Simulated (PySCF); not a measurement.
## Run report: C7H8Se, excited-state calculation

System: C7H8Se, SMILES Cc1cccc([SeH])c1.
Method: TDDFT PBE0/def2-SVPD, vertical, gas phase, core orbitals frozen in the response (PySCF 2.14.0).

The geometry comes from this level: GFN2-xTB.

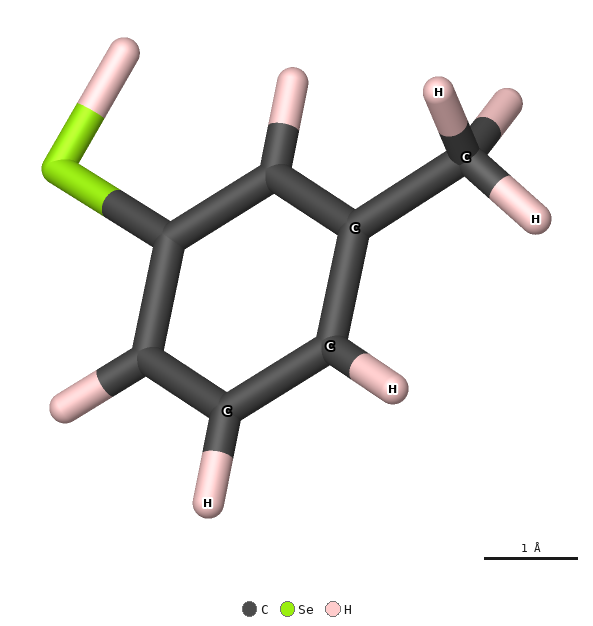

The structure (stick view, seen at a tilt).

## Results in brief

```json
{"quantity": "outcome", "value": "converged"}
{"quantity": "total energy", "value": "−2672.029373 hartree"}
{"quantity": "HOMO", "value": "−6.21 eV"}
{"quantity": "LUMO", "value": "−0.43 eV"}
{"quantity": "dipole moment", "value": "1.50 D"}
{"quantity": "mean polarisability", "value": "110.50 a.u."}
{"quantity": "lowest singlet excitation", "value": "4.56 eV"}
{"quantity": "hardware", "value": "1 CPU thread, shared host"}
{"quantity": "wall time", "value": "48 s"}
{"quantity": "peak memory", "value": "1.1 GiB"}
```

Spin–orbit coupling is left out, which matters for the heavy atoms.

## The input
```
{"job": {"kind": "uv", "xc": "PBE0", "basis": "def2-SVPD", "nstates": 6, "ntriplets": 2}, "charge": 0, "multiplicity": 1}
C      2.315160     0.266263    -0.061211
C      0.859206    -0.083621    -0.007890
C      0.444997    -1.391596     0.210299
C     -0.901898    -1.703565     0.280132
C     -1.855495    -0.714471     0.133108
C     -1.447786     0.593960    -0.086083
Se    -2.796702     1.944072    -0.291543
C     -0.100362     0.908532    -0.156280
H      2.504114     1.027377    -0.814960
H      2.916091    -0.611038    -0.286055
H      2.637323     0.661361     0.902563
H      1.182981    -2.171918     0.324726
H     -1.211548    -2.724416     0.449354
H     -2.909766    -0.950598     0.184671
H     -1.852916     3.027285    -0.463586
H      0.209000     1.931317    -0.328656
```

The first line tells a small driver script what to run in PySCF; the rest is the geometry in Å.

Run as:
```bash
OMP_NUM_THREADS=1 python <driver script> task.json out
```

## Output
```
coarse grid: 63368 points
cycle   1  E = -2671.9905413036  dE =  3.510e-01  |g| = 3.729e-01  |ddm| = 1.385e+01
cycle   2  E = -2671.9870756337  dE =  3.466e-03  |g| = 3.911e-01  |ddm| = 2.876e+00
cycle   3  E = -2672.0283826481  dE = -4.131e-02  |g| = 5.582e-02  |ddm| = 1.631e+00
cycle   4  E = -2672.0290531064  dE = -6.705e-04  |g| = 3.350e-02  |ddm| = 3.043e-01
cycle   5  E = -2672.0293403075  dE = -2.872e-04  |g| = 1.062e-02  |ddm| = 1.279e-01
cycle   6  E = -2672.0293710645  dE = -3.076e-05  |g| = 3.678e-03  |ddm| = 3.737e-02
cycle   7  E = -2672.0293739087  dE = -2.844e-06  |g| = 3.494e-04  |ddm| = 9.662e-03
final grid: 134512 points
cycle   8  E = -2672.0293728430  dE = -3.621e-08  |g| = 5.257e-04  |ddm| = 1.832e-02
cycle   9  E = -2672.0293727146  dE =  1.285e-07  |g| = 8.601e-04  |ddm| = 4.331e-03
cycle  10  E = -2672.0293729169  dE = -2.023e-07  |g| = 8.556e-05  |ddm| = 2.579e-03
cycle  11  E = -2672.0293729189  dE = -2.013e-09  |g| = 1.244e-05  |ddm| = 2.648e-04
cycle  12  E = -2672.0293729189  dE = -3.365e-11  |g| = 4.163e-06  |ddm| = 6.247e-05
```

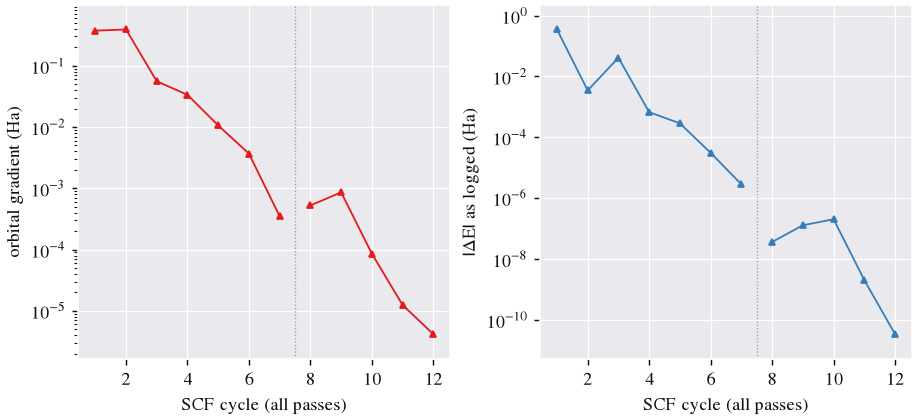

Convergence of the self-consistent field: orbital gradient and size of the energy change against the SCF cycle. The dotted line marks the change from a coarse to the final integration grid. The first 7 cycles use a coarse grid, the final grid takes over at cycle 8, and the field converges after 12 cycles in all.

```
converged SCF energy = -2672.0293729189

Static polarisability (au): isotropic 110.495, principal 70.793 113.156 147.537

Singlet excitations
state   eV       nm        f      main configurations
  1   4.5586    272.0   0.00049   H->L+2 0.96
  2   4.7482    261.1   0.01827   H->L 0.78, H->L+1 0.11
  3   5.1419    241.1   0.21264   H->L+1 0.79, H->L 0.14
  4   5.4398    227.9   0.02415   H->L+3 0.97
  5   5.9788    207.4   0.05848   H-1->L 0.38, H-1->L+1 0.28, H-2->L 0.16
  6   6.0246    205.8   0.00019   H-1->L+2 0.96

Triplet excitations (Tamm-Dancoff, eV): 3.8292 4.1674
```

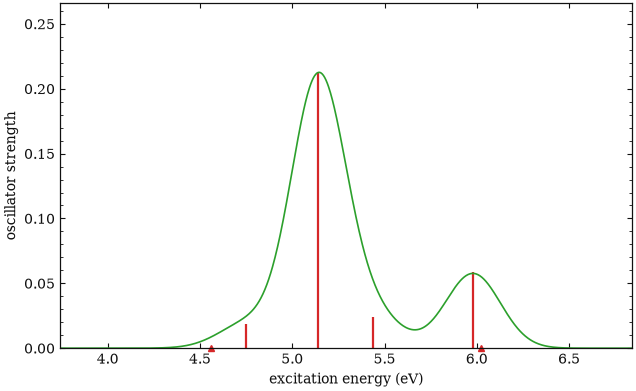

Computed excitations as sticks (degenerate states added up, dark ones marked on the axis), with a Gaussian envelope of 0.35 eV full width at half maximum, scaled to the tallest. Of the 6 states the lowest lies at 4.56 eV (f = 0.000); the strongest line is at 5.14 eV, or 241 nm (f = 0.213).

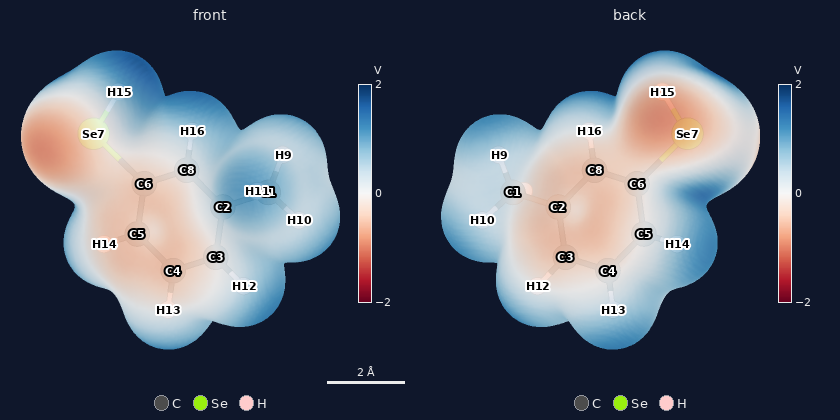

The molecular electrostatic potential painted on the density surface at 0.004 e/bohr³, seen at a tilt and from behind; red is negative and blue positive.

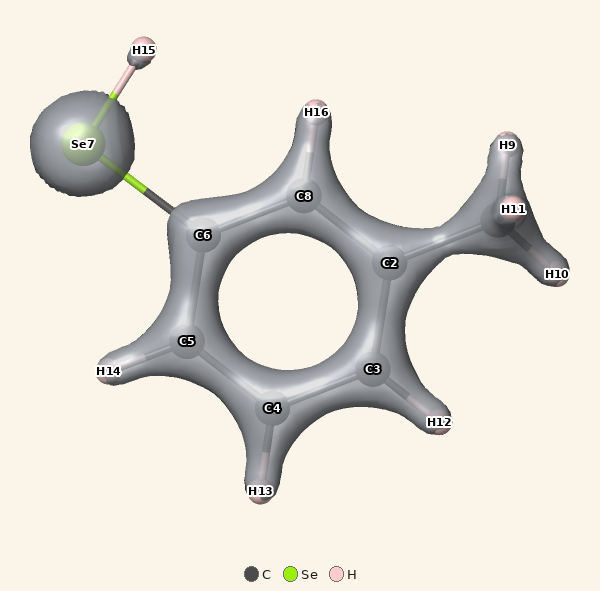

Isosurface of the total electron density at 1.5 e/Å³ (grey), seen face on. At this value the surface falls into three separate pieces. It is pinched off along the C–Se (1.92 Å) contacts. On the grid the lowest density along these lines, outside the cores, is 2.1 e/Å³ (C–C, 1.38 Å), 1.1 e/Å³ (C–Se, 1.92 Å), 1.9 e/Å³ (C–H, 1.08 Å) and 1.7 e/Å³ (C–C, 1.50 Å).

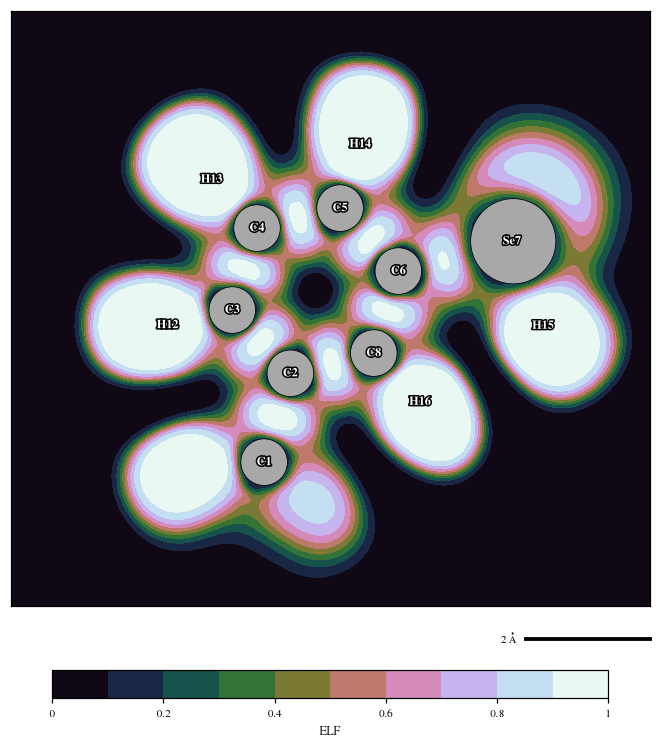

Electron localisation function on the plane of atoms C1, C2 and C8. Grey discs, where drawn, cover atomic cores. C–Se (1.92 Å): the ELF peaks at about 0.90 between the atoms, which marks localised, shared-pair bonding. C–H (1.08 Å): the ELF climbs to about 1 towards the hydrogen, as it does in any bond to H (a covalent bond by its length). Se–H (1.45 Å): the ELF climbs to about 1 towards the hydrogen.

Hardware used: one thread of Arm Neoverse V2. The machine was shared with other jobs.
